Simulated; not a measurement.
# CH₄AlCl₂F: what the fields show

Input

```
crystal:
  periodic: [false, false, false]
  atoms:
    - {symbol: Al, position_ang: [-0.089840, -0.983716, 0.297871]}
    - {symbol: C, position_ang: [-0.281168, 0.997594, -0.123719]}
    - {symbol: Cl, position_ang: [-1.268119, -2.274674, -0.846860]}
    - {symbol: Cl, position_ang: [0.259776, -1.459953, 2.302103]}
    - {symbol: H, position_ang: [1.036935, 0.224014, -0.557186]}
    - {symbol: F, position_ang: [1.562062, -0.701495, -0.573546]}
    - {symbol: H, position_ang: [-0.455978, 1.457093, 0.852219]}
    - {symbol: H, position_ang: [-1.188709, 1.058164, -0.729063]}
    - {symbol: H, position_ang: [0.425042, 1.682873, -0.621819]}
basis:
  gaussian: {orbitals: def2-TZVPP}
hamiltonian: {xc: pbe0, dispersion: d4}
output: {orbitals: {seedname: orbitals}}
```

Run with:

```sh
dft run in.yaml --threads 4 --pin off --events-out ev --progress --plain --max-ram 9574MiB
```

A transition-state structure; geometry: PBE0-D4/def2-TZVP.

Theory: RKS PBE0-D4/def2-TZVPP.

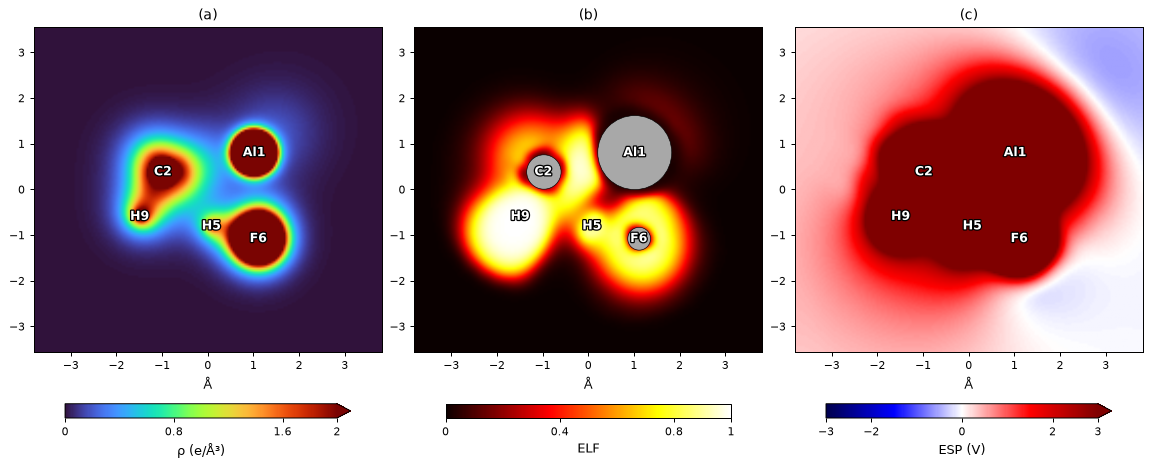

Figure 1. (a) total electron density; (b) electron localisation function; (c) electrostatic potential on the plane of atoms H5, Al1 and F6. Grey discs cover the atomic cores in the ELF map.

What do the fields say about this system?

The plane passes through Al, C, H and F nuclei.
Al–F (1.89 Å): the density is about 0.49 e/Å³ at the midpoint; the ELF peaks at about 0.85 in the valence shell of F, 0.5 Å from its nucleus, and is about 0.30 at the midpoint.
C–Al (2.03 Å): ρ is about 0.63 e/Å³ halfway; the ELF peaks at about 0.95 between the atoms (a polar covalent bond).
F–H (1.06 Å): ρ is about 3.4 e/Å³ halfway; the ELF climbs to about 0.90 towards the hydrogen, as it does in any bond to H.
C–H (1.10 Å): the density is about 1.8 e/Å³ at the midpoint; the ELF climbs to about 1 towards the hydrogen (a covalent bond by its length).
Al–H (1.86 Å): ρ at the midpoint is about 0.31 e/Å³; the ELF climbs to about 0.85 towards the hydrogen.
The ELF also peaks beside F6, away from the bonds: lone-pair regions.
In this plane, outside the dense part of the molecule, the potential is most negative (−0.6 V) near Cl3, which lies off the plane.

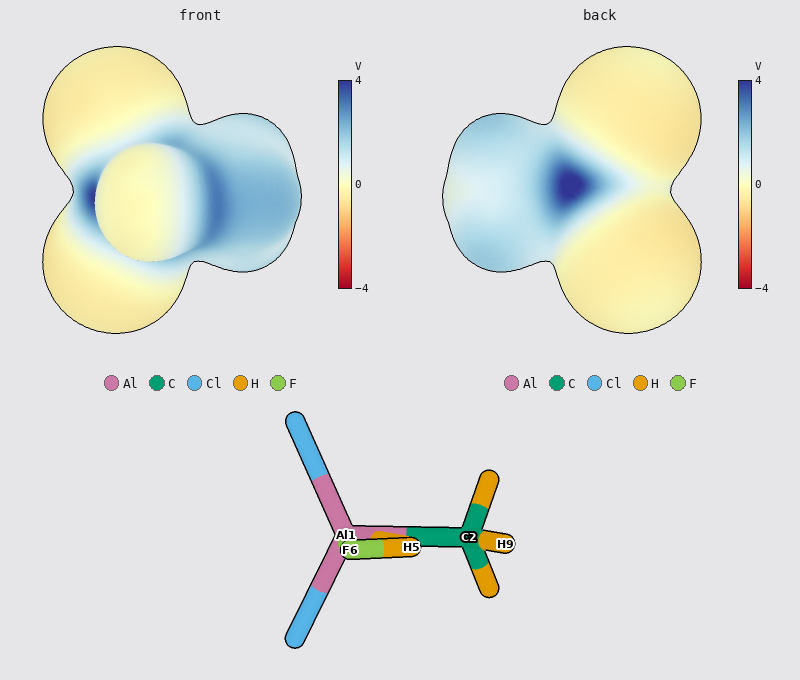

Figure 2. The electrostatic potential painted on the density surface at 0.004 e/bohr³, seen from the front and from behind; red is negative and blue positive. The bare structure is drawn below in the same view.

Describe the electrostatic potential map.

The most negative region (about −0.6 V, or −14 kcal/mol for a unit charge) lies over Cl3 and Cl4, the most positive (about +3.8 V, or +88 kcal/mol for a unit charge) over Al1.

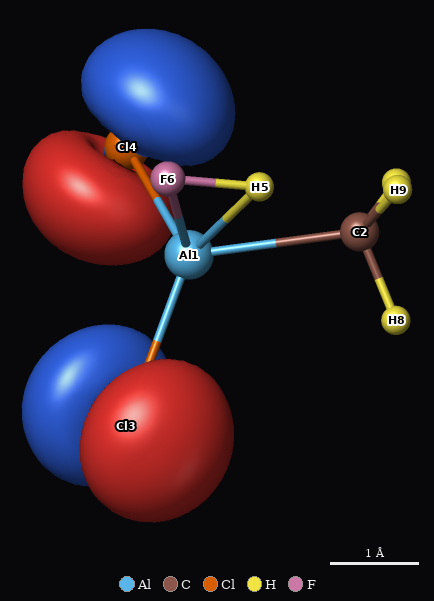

Figure 3. The HOMO at ±0.15 Å⁻³ᐟ² (blue and red are the two phases), seen at a tilt.

Describe this orbital and give its energy.

By Hirshfeld shares it lies mainly on Cl3 (about 45 %) and Cl4 (about 45 %); largely a combination of lone pairs on Cl3 and Cl4. Its energy is −8.99 eV.

Timing: the PBE0-D4/def2-TZVPP run behind this (9 atoms in its input) took 3.7 s on 4 threads of Arm Neoverse V1. The host was shared with other jobs. The program was a development build.
